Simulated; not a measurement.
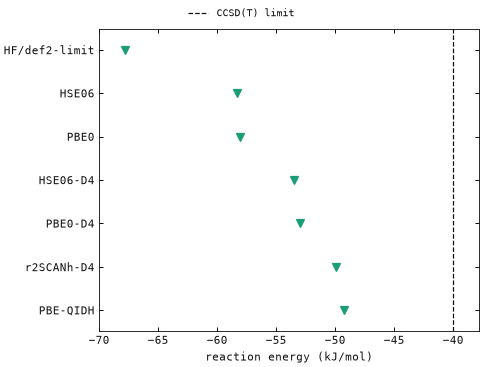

Electronic reaction energy of C₂H₆ClNSn (C[N](C)[Sn][Cl]) [singlet] + H₂S (S) → SnHSCl ([SH][Sn][Cl]) [singlet] + C₂H₇N (CNC) (SMILES in brackets) at several levels (functionals in def2-TZVPP unless a basis is named), isolated molecules at PBE0-D4 triple-zeta geometries, minima by their frequencies, no zero-point or thermal terms. The line is frozen-core CCSD(T) at the basis limit (MP2 extrapolated from triple and quadruple zeta, plus CCSD(T) less MP2 in a smaller set). PBE-QIDH holds a correlation term that converges slowly with the basis, so part of the distance to the limit is basis error. No dispersion term is added to HSE06, PBE0 and PBE-QIDH. Core potentials past Kr.

### What range do the values span, the line included?

From −67.8 kJ/mol (HF/def2-limit) to −40.0 kJ/mol (CCSD(T) limit).

### Give the values.

```csv
level,kJ/mol,less CCSD(T) limit
HF/def2-limit,−67.8,−27.8
HSE06,−58.3,−18.3
PBE0,−58.0,−18.0
HSE06-D4,−53.5,−13.5
PBE0-D4,−53.0,−12.9
r2SCANh-D4,−49.9,−9.9
PBE-QIDH,−49.2,−9.2
CCSD(T) limit,−40.0,0.0
```

Note: outer-core shells are correlated without core-valence functions, which makes the correlated values less sure; spin-orbit coupling is left out, and with Sn it can shift these values; one conformer of each flexible molecule.
